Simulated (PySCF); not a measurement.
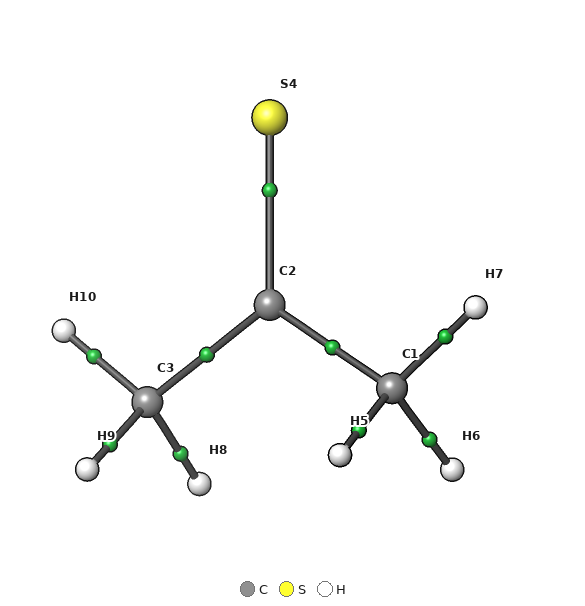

C3H6S, SMILES `CC(C)=S`. Molecular graph of the electron density (QTAIM): bond paths, bond critical points (green), ring points (magenta, if any); weak paths are dashed.

Method: PBE/aug-cc-pVDZ; geometry: GFN2-xTB; program: PySCF. This is a single-reference result, which may miss multireference character in this system. No frequency check shows the geometry to be a minimum. GFN2-xTB bond lengths at metals and heavier atoms can be off by up to 0.1 Å and shapes distorted, which carries into these values.

Input script:

```python
import numpy as np
from pyscf import gto, scf, dft
from pyscf.scf import atom_ks, atom_hf
from scipy.linalg import block_diag

def solve(mol, dm0=None, hcore=None):
    mf = (dft.UKS if mol.spin else dft.RKS)(mol, xc='pbe')
    mf.grids.level = 3
    mf = mf.density_fit(auxbasis='def2-universal-jkfit')
    mf.conv_tol, mf.max_cycle = 1e-8, 80
    if hcore is not None:
        mf.get_hcore = lambda *args: hcore
    mf.kernel(dm0)
    if not mf.converged:
        mf = mf.newton().run(mf.mo_coeff, mf.mo_occ, max_cycle=30)
    assert mf.converged, 'SCF not converged'
    return mf

mol = gto.M(atom='''
C      1.04844     1.26704     0.00032
C      0.26587    -0.00001     0.00037
C      1.04830    -1.26715    -0.00049
S     -1.35787     0.00004    -0.00004
H      1.69336     1.30865     0.87875
H      1.69317     1.30939    -0.87812
H      0.38869     2.13038    -0.00179
H      1.69316    -1.30882    -0.87896
H      1.69335    -1.30920     0.87791
H      0.38845    -2.13041     0.00167
''', basis='aug-cc-pvdz', charge=0, spin=0, verbose=4)
mf = solve(mol)
mf.analyze()
# spherically averaged free atoms, for the promolecule
atm = atom_ks.get_atm_nrks(mol, xc='pbe')
pro = block_diag(*[(atm[a[0]][2] * atm[a[0]][3]) @ atm[a[0]][2].T for a in mol._atom])
np.savez('result.npz', e=mf.e_tot, c=mf.mo_coeff, occ=mf.mo_occ, eps=mf.mo_energy, pro=pro, dip=mf.dip_moment(verbose=0), s2=mf.spin_square()[0])
```

Command:

```sh
OMP_NUM_THREADS=1 python input.py
```

The run took 17 s on 1 thread of Arm Neoverse V2, with other jobs on the host, peak memory 0.53 GiB.

Partitions, critical points and surface values were worked out afterwards from this run's density.

How many critical points of each kind are there, and does the count close?

10 nuclei, 9 bond, 0 ring and 0 cage critical points: 10 − 9 + 0 − 0 = 1, as the Poincaré–Hopf relation requires.

What does the calculation give at each kind of bond critical point?

| bond | length (Å) | ρ (a.u.) | ∇²ρ (a.u.) | ε | H (a.u.) |
| --- | --- | --- | --- | --- | --- |
| C1–H7 (2 alike) | 1.087 | 0.278 | −1.02 | 0.01 | −0.297 |
| C1–H6 (4 alike) | 1.090 | 0.270 | −0.94 | 0.01 | −0.283 |
| C1–C2 (2 alike) | 1.489 | 0.258 | −0.56 | 0.02 | −0.208 |
| C2–S4 | 1.624 | 0.228 | +0.08 | 0.05 | −0.260 |

What kind of interaction is C1–H6?

Shared-shell (covalent): ρ = 0.270, ∇²ρ = −0.94, H = −0.283 a.u.
